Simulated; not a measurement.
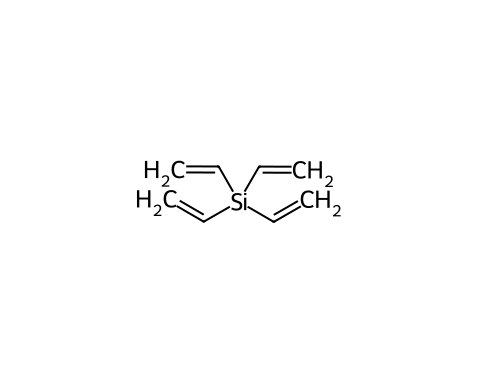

The drawing above gives the connectivity. Computed geometry: PBE0-D4/def2-TZVP optimisation. No frequency run is at hand to confirm it as a minimum.

Describe the 3D structure.

Formula C8H12Si. SMILES: `C=C[Si](C=C)(C=C)C=C`. It has no ring. Among its groups: alkene. Coordination: 8 C trigonal planar; 1 Si tetrahedral.

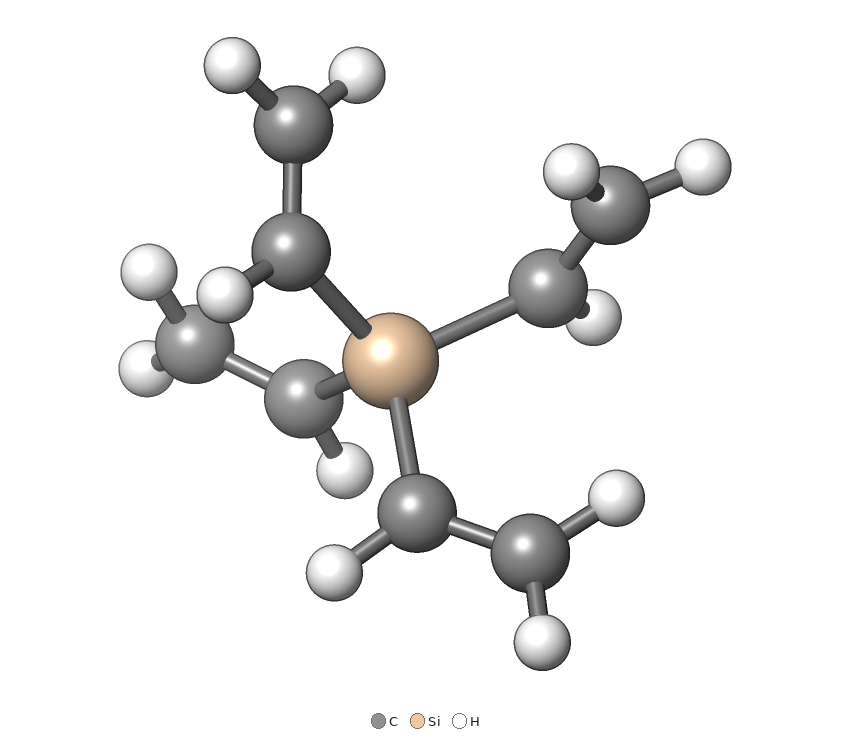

Timing: the PBE0-D4/def2-TZVP relaxation behind this took 6.2 min of wall time on one NVIDIA H100 GPU, with 2 threads of AMD EPYC 7R13. Shared host and GPU; development build.
